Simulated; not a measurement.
# Ge4I: what a guessed cell relaxes into, part 3 of 4

Aim: relax a trial structure of Ge4I and see where it ends, then test the end with a random kick.

DFT PBE, scalar-relativistic, plane waves, PAW. The steps go on from the part before.

**4. Full relaxation**

The end of the coarse run is made exact in the group found at a tolerance of 0.06 Å and reduced to its primitive cell.

Contents of input.yaml:

```yaml
crystal:
  lattice:
    - [6.0566049223, 0.0, 0.0]
    - [0.0, 6.0566049223, 0.0]
    - [0.0, 0.0, 5.9428776804]
  atoms:
    - { symbol: Ge, position: [0.2108243591, 0.5, 0.0] }
    - { symbol: Ge, position: [0.7891756409, 0.5, 0.0] }
    - { symbol: Ge, position: [0.5, 0.7891756409, 0.0] }
    - { symbol: Ge, position: [0.5, 0.2108243591, 0.0] }
    - { symbol: I, position: [0.5, 0.5, 0.5] }
basis:
  ecutwfc: 420
kpoints:
  mp_grid: { grid: [6, 6, 6] }
hamiltonian:
  xc: pbe
scf:
  occupations: { method: gaussian, width: 0.1 }
output:
  forces: true
  stress: true
  eigenvalues: true
  write_density: true
  write_potential: true
  elf: true
  volumetric_format: npy
relax:
  adjacent_minimum: "off"
  f_tol: 0.01
  max_steps: 80
  cell: { stress_tol: 0.05 }
```

Launch:

```console
> dft run input.yaml --threads 1 --pin off --max-ram 2560MiB --backend cpu --events-out ev --progress --plain --runs-dir out
```

The program printed, shortened:

```text
Warning: RAYON_NUM_THREADS=1 ignored (pool sized by the plan → 1); use --threads N
[...]
Pseudopotentials: kind: paw
Pseudopotential: Ge, paw, valence charge 14, recommended cutoff 420 eV (normal), Ge.paw
Pseudopotential: I, paw, valence charge 17, recommended cutoff 420 eV (normal), I.paw
Functional definition: PBE
[...]
Crystal: 5 atoms, lattice volume = 217.999 Å³
Basis set: ecut = 420 eV, 4295 PW (Γ), exchange–correlation on 90×90×80 points (8 copies of the dense FFT grid, shifted against one another)
[...]
WARN: The output density's exchange-correlation potential varies sharply where the density is thin. Do not read a vacuum level from v_tot or v_xc, or from such a field of the output density. On a cell that repeats whose density bears no net charge and no dipole along the vacuum's axis use [...]
  F+E_penalty+E_count = -24690.26836531 eV   max|allowed force component| = 2.095e-3 eV/Å   (the final SCF, on the basis selected at the relaxed cell)
  cell:  # Å, volume = 218.7095 Å³
    - [6.070829581771739, -1.9381377334145125e-34, 0.0]
    - [-1.9381377334145125e-34, 6.070829581771739, 0.0]
    - [0.0, 0.0, 5.934327353291903]
  atoms:
    - { symbol: Ge, position: [0.20990459034360429, 0.49999999999999994, 0.0] }
    - { symbol: Ge, position: [0.7900954096563956, 0.49999999999999994, 0.0] }
    - { symbol: Ge, position: [0.49999999999999994, 0.7900954096563956, 0.0] }
    - { symbol: Ge, position: [0.49999999999999994, 0.20990459034360429, 0.0] }
    - { symbol: I, position: [0.49999999999999994, 0.49999999999999994, 0.5] }
```

Run time: 1.8 min. Hardware: 1 thread of Arm Neoverse V2, shared host; peak memory 0.69 GiB.

Relaxation path:

```csv
step,E - E(step 1) (eV/cell),largest force component (eV/Å),pressure (GPa),volume (Å³)
1,0.0000,0.1365,0.17,218.00
2,-0.0022,0.0131,0.04,218.47
3,-0.0023,0.0021,0.00,218.71
4,-0.0024,0.0021,0.00,218.71
```

Step 1 is the start. Step 4 repeats the geometry before it on a plane-wave basis chosen anew for that cell, so its energy need not be comparable with the rows above.

|  | before | after | change |
| --- | --- | --- | --- |
| a (Å) | 6.057 | 6.071 | +0.2 % |
| b (Å) | 6.057 | 6.071 | +0.2 % |
| c (Å) | 5.943 | 5.934 | -0.1 % |
| volume (Å³/atom) | 43.60 | 43.74 | +0.3 % |
| shortest distance (Å) | 2.477 | 2.491 | +0.6 % |
| space group (0.01 Å) | P4/mmm | P4/mmm | same |

Forces and stress were held to the start's 16 operations: a distortion of lower symmetry was not tested.

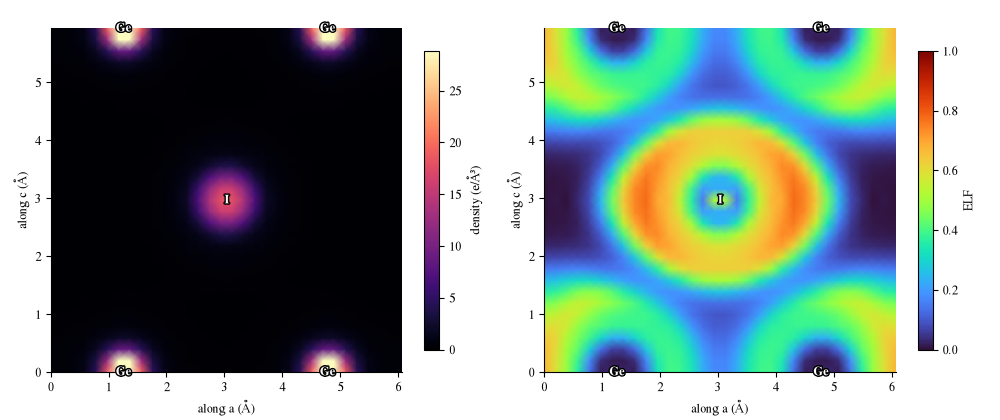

Density (left) and ELF (right) in a lattice plane of the grid's cell (edges 6.07 and 5.93 Å, at 0.500 of the third edge), which holds Ge and I. Only atoms in the plane are labelled; the density scale stops at 28.84 e/Å³. Both are smooth fields of the valence electrons: close to the nuclei they are not physical.

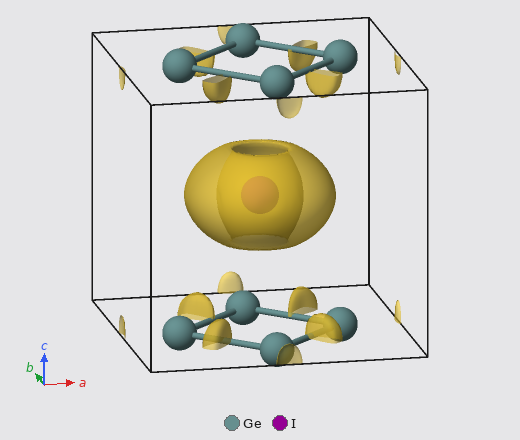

Surface of ELF = 0.66, drawn in one cell.

Maxima of ELF outside the ion cores: 0.78 beside I, off the lines to its neighbours, 1.3 Å from I; 0.72 on the Ge–Ge line, 1.3 Å from Ge.

**5. Kick test: the unmoved cell on a coarse mesh**

Contents of input.yaml:

```yaml
crystal:
  lattice:
    - [0.0, 0.0, 5.9343273533]
    - [6.0708295818, 0.0, 0.0]
    - [0.0, 12.1416591635, 0.0]
  atoms:
    - { symbol: Ge, position: [0.0, 0.2099045903, 0.25] }
    - { symbol: Ge, position: [0.0, 0.2099045903, 0.75] }
    - { symbol: Ge, position: [0.0, 0.7900954097, 0.25] }
    - { symbol: Ge, position: [0.0, 0.7900954097, 0.75] }
    - { symbol: Ge, position: [0.0, 0.5, 0.3950477048] }
    - { symbol: Ge, position: [0.0, 0.5, 0.8950477048] }
    - { symbol: Ge, position: [0.0, 0.5, 0.1049522952] }
    - { symbol: Ge, position: [0.0, 0.5, 0.6049522952] }
    - { symbol: I, position: [0.5, 0.5, 0.25] }
    - { symbol: I, position: [0.5, 0.5, 0.75] }
basis:
  ecutwfc: 420
kpoints:
  mp_grid: { grid: [4, 4, 2] }
hamiltonian:
  xc: pbe
scf:
  occupations: { method: gaussian, width: 0.1 }
output:
  forces: true
  stress: true
  eigenvalues: true
```

Launch:

```console
> dft run input.yaml --threads 1 --pin off --max-ram 2560MiB --backend cpu --events-out ev --progress --plain --runs-dir out
```

The program printed, shortened:

```text
Warning: RAYON_NUM_THREADS=1 ignored (pool sized by the plan → 1); use --threads N
[...]
[... 4 set-up lines as earlier in the session ...]
[...]
Crystal: 10 atoms, lattice volume = 437.419 Å³
[...]
  atom   5  Ge     0.00000000    -0.10197938     0.00000000
  atom   6  Ge     0.00000000    -0.10197938     0.00000000
  atom   7  Ge    -0.00000000     0.10197938     0.00000000
  atom   8  Ge    -0.00000000     0.10197938     0.00000000
[...]
--- Stress (GPa, compression-positive) ---
       -0.114521       0.000000      -0.000000
        0.000000      -0.114526       0.000000
        0.000000       0.000000      -0.047028
  P = ⅓ Tr σ = -0.0920 GPa (-0.920 kbar)
--- Band table (eV; the first three rows and the last of 18) ---
[...]
```

Wall time 40 s (1 thread of Arm Neoverse V2, shared host); peak memory 0.96 GiB.

The cell holds 10 atoms, 2 times the relaxed one.

[end of part 3 of 4]
